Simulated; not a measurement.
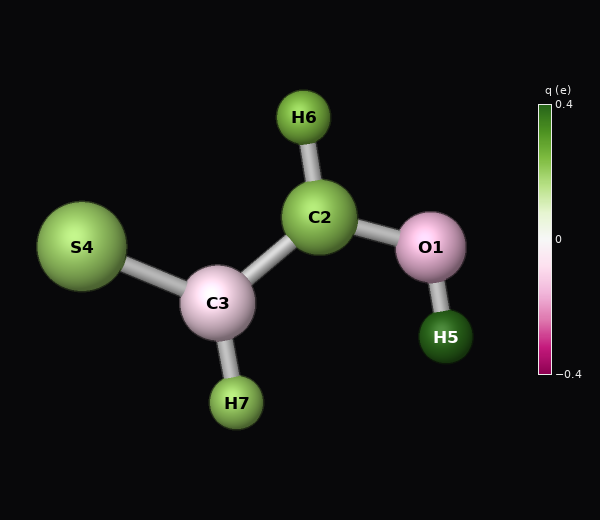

Atoms are coloured by their Mulliken charges. Charge +1, singlet. The computed structure is the end point of a PBE0-D4/def2-TZVP optimisation. No frequency run is at hand to confirm it as a minimum. Method: RKS PBE0-D4/def2-TZVP.

Give the Mulliken charges atom by atom.

```csv
atom,value (e)
O1,−0.15
C2,0.22
C3,−0.09
S4,0.20
H5,0.39
H6,0.24
H7,0.20
```

Mulliken values depend strongly on the basis set and can even reverse the polarity of a bond.

A run of the PBE0-D4/def2-TZVP calculation behind this (7 atoms in its input) took 24 s of wall time on 2 threads of Arm Neoverse V2. The host was shared, and the program was a development build.
